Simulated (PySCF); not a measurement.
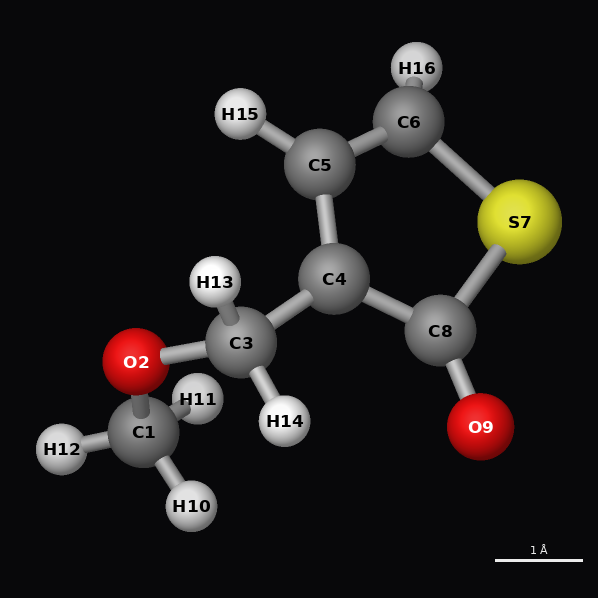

Orthographic view with a scale bar. The species has charge −1 and is a spin singlet. Geometry: a frame of a GFN2-xTB molecular-dynamics simulation, not a minimum.

Write Cartesian coordinates in Å in the frame of the picture: x to the right, y up, z towards the viewer, origin at the mean of the atomic positions.

```xyz
16
C6H7O2S
C   -1.70  -1.45  -0.70
O   -1.78  -0.63   0.46
C   -0.56  -0.41   1.14
C    0.52   0.33   0.51
C    0.35   1.66   0.05
C    1.38   2.16  -0.69
S    2.68   0.99  -0.73
C    1.75  -0.27   0.24
O    2.22  -1.39   0.50
H   -1.14  -2.31  -0.42
H   -1.07  -1.06  -1.51
H   -2.65  -1.65  -1.03
H   -0.86   0.30   1.89
H   -0.06  -1.32   1.57
H   -0.57   2.25   0.17
H    1.48   2.79  -1.45
```

Time and hardware: the PBE0/pcSseg-1 NMR shielding run behind this (16 atoms in its input) took 89 s of wall time on one thread (processor not recorded).
